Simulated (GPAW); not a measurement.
# Eigenchannels: C chain with one O atom in line

The transmission of a C chain with one O atom in line is taken apart here into eigenchannels, independent ways through the junction (PBE in GPAW, DZP basis). They are numbered by size at each energy, so that one number can stand for different waves at different energies. The atoms stand where they were built, without relaxation. Both spins are treated alike.

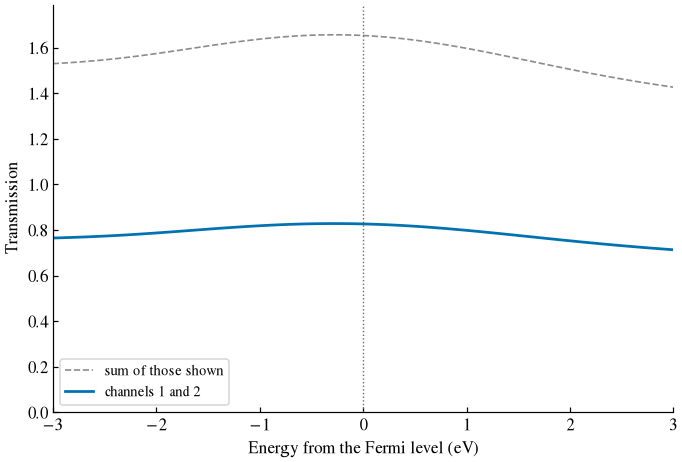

At the Fermi level channel 1, channel 2 and channel 3 pass 0.83, 0.83 and 0.00 of an electron wave for each spin. The leads are straight, evenly spaced chains, which a free chain of such atoms needn't be.

Unless a measurement is named, the values are calculated.

Measured cost: 25 s on 1 thread of Arm Neoverse V2, shared host (GPAW, transmission, PBE, LCAO, C12O, 13 atoms, k-mesh 1×1×5, basis dzp, transverse mesh 1×1).
